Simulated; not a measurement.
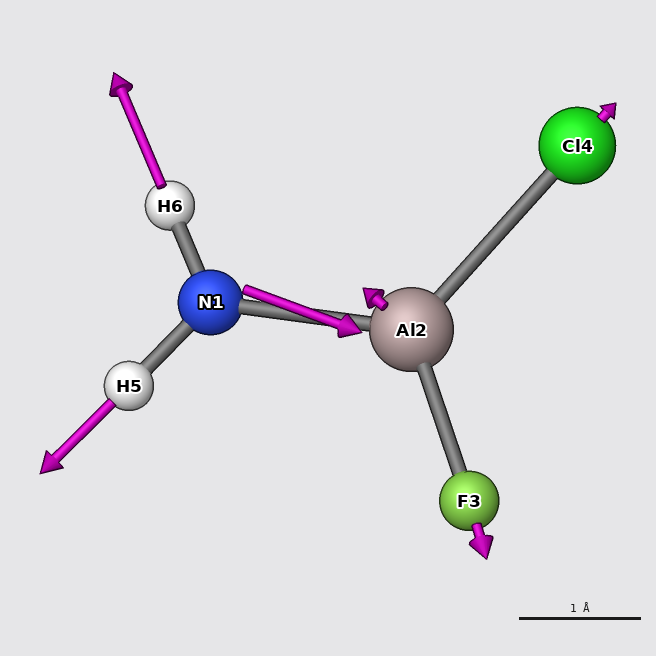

Arrows show the forces on the atoms, 0.4 Å of arrow for 1 eV/Å; forces under a tenth of the largest aren't drawn. Level of theory: PBE-D4/def2-TZVPP.

### Along which bond is the force strongest?

N1–H6, now 0.959 Å: the forces push its atoms apart, so a first step downhill lengthens it.

List the force components in the frame of the picture (x right, y up, z towards the viewer), in eV/Å.

```json
{"atom": "N1", "Fx": "2.45", "Fy": "−0.90", "Fz": "1.04"}
{"atom": "Al2", "Fx": "−0.47", "Fy": "0.40", "Fz": "−0.27"}
{"atom": "F3", "Fx": "0.22", "Fy": "−0.74", "Fz": "0.33"}
{"atom": "Cl4", "Fx": "0.33", "Fy": "0.36", "Fz": "−0.04"}
{"atom": "H5", "Fx": "−1.52", "Fy": "−1.51", "Fz": "0.12"}
{"atom": "H6", "Fx": "−1.01", "Fy": "2.38", "Fz": "−1.17"}
```

The PBE-D4/def2-TZVPP run behind this (6 atoms in its input) needed 0.65 s on 4 threads (processor not recorded). The program was a development build.
